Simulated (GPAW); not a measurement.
# Eigenchannels: Ga chain with one P atom in line

The transmission of a Ga chain with one P atom in line is taken apart here into eigenchannels, independent ways through the junction (PBE in GPAW, DZP basis). They are numbered by size at each energy, so that one number can stand for different waves at different energies. The atoms stand where they were built, without relaxation. Both spins are treated alike.

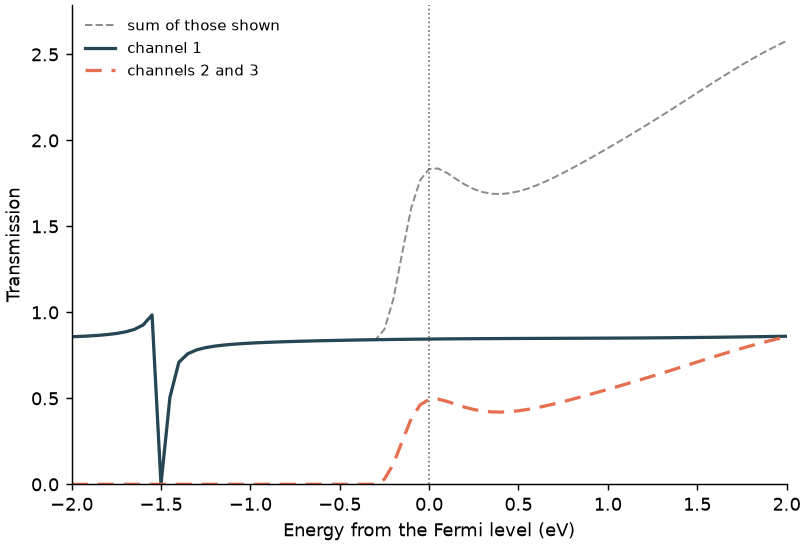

At the Fermi level channel 1, channel 2 and channel 3 pass 0.84, 0.49 and 0.49 of an electron wave for each spin. In this window channel 2 passes more than a tenth only from −0.20 eV on. The leads are straight, evenly spaced chains, which a free chain of such atoms needn't be.

Unless a measurement is named, the values are calculated.

Run time: 32 s on 1 thread of Arm Neoverse V2, shared host (GPAW, transmission, PBE, LCAO, Ga10P, 11 atoms, k-mesh 1×1×3, basis dzp, transverse mesh 1×1).
